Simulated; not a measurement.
**ScGa3P2: one candidate of a structure search**

Where does this trial cell of ScGa3P2 go when cell and atoms are let free, and does the end survive a random kick?

Method: DFT PBE, scalar-relativistic, plane waves, PAW.

## 1. Starting point

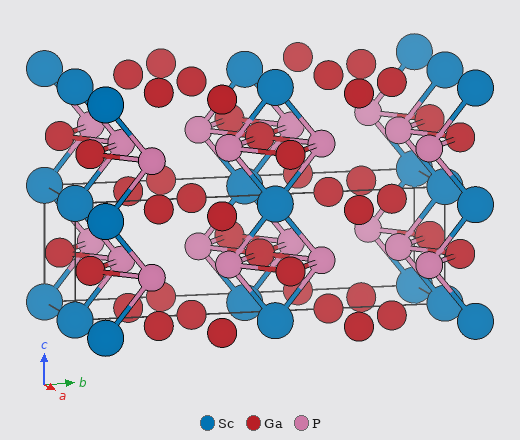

The starting structure, seen slightly off an axis (scandium blue, gallium red, phosphorus pink). 2×1×2 cells are drawn. Atoms on the faces are drawn again on the opposite ones. The cell drawn here is the conventional one.

As a file:

```
CELL_PARAMETERS angstrom
2.04411 -6.86555 0.00000
2.04411 6.86555 0.00000
0.00000 0.00000 4.23042
ATOMIC_POSITIONS crystal
Sc 0.00000 0.00000 0.00000
Ga 0.50000 0.50000 0.50000
Ga 0.31500 0.68500 0.00000
Ga 0.68500 0.31500 0.00000
P 0.12500 0.87500 0.50000
P 0.87500 0.12500 0.50000
```

Recipe of the guess: species swapped into a database cell of TlAg3Te2 (Cmmm, No. 65), with Sc on the Tl sites, Ga on the Ag sites and P on the Te sites. Lengths come from tabulated atomic sizes and are only a guess.

## 2. A first look at the guess

input.yaml reads:

```yaml
crystal:
  lattice:
    - [2.04411117, -6.86554734, 0.0]
    - [2.04411117, 6.86554734, 0.0]
    - [0.0, 0.0, 4.23042166]
  atoms:
    - { symbol: Sc, position: [0.0, 0.0, 0.0] }
    - { symbol: Ga, position: [0.5, 0.5, 0.5] }
    - { symbol: Ga, position: [0.315, 0.685, 0.0] }
    - { symbol: Ga, position: [0.685, 0.315, 0.0] }
    - { symbol: P, position: [0.125, 0.875, 0.5] }
    - { symbol: P, position: [0.875, 0.125, 0.5] }
basis:
  ecutwfc: 420
kpoints:
  mp_grid: { grid: [4, 4, 4] }
hamiltonian:
  xc: pbe
scf:
  occupations: { method: gaussian, width: 0.1 }
  lower_state_search: "off"
output:
  forces: true
  stress: true
  eigenvalues: true
```

Run with:

```sh
dft run input.yaml --threads 1 --pin off --max-ram 2560MiB --backend cpu --events-out ev --progress --plain --runs-dir out
```

Further runs follow: spin check on a coarse mesh; final relaxation; relaxation repeated from the relaxed cell; kick test: the unmoved cell on a coarse mesh; kicked and relaxed without symmetry; the kicked end on a coarse mesh; rough relaxation on the coarse mesh (after the kick); spin check on a coarse mesh (after the kick); relaxation on the finer mesh (after the kick).

What does the calculation give? Wanted: conventional cell; volume; energy over the elements, black P; gap on the mesh; after the kick; energy gained by the kick.

The runs gave:

| quantity | value |
| --- | --- |
| symmetry at the first end (tolerance 0.05 Å) | space group Cmmm (No. 65) |
| conventional cell | a = 3.847 Å, b = 15.101 Å, c = 3.836 Å, α = 90.00°, β = 90.00°, γ = 90.00° |
| volume | 18.57 Å³/atom |
| energy over the elements, black P | -0.24 eV/atom |
| gap on the mesh | none (metal) |
| after the kick | space group Pmmm (No. 47), 18.23 Å³/atom, gap on the mesh none (metal) |
| energy gained by the kick | 64 meV/atom |

The space group Cmmm (No. 65) is kept, and the volume per atom shrinks by 6.2 % from the first guess. It lies below the elements, which doesn't yet make it stable: competing phases were not computed in this session. The kick led to a structure 64 meV/atom lower, so the first end was a saddle point or a shallow minimum held by symmetry. Other magnetic orders were not searched.

Cost: 10 of the runs behind this (inputs of 6 to 12 atoms; 1 unconverged or failed) lasted 2.8 s to 7 min of wall time each (median 15 s), on one thread of AMD EPYC 9R45 (Zen 5). For example: PBE single point (5 runs, 6 to 12 atoms), 2.8 to 17 s each; PBE cell relaxation (4 runs, 6 atoms), 12 s to 3.6 min each. This isn't a like-for-like benchmark. The hosts were shared, so the times are rough. The program was a development build.
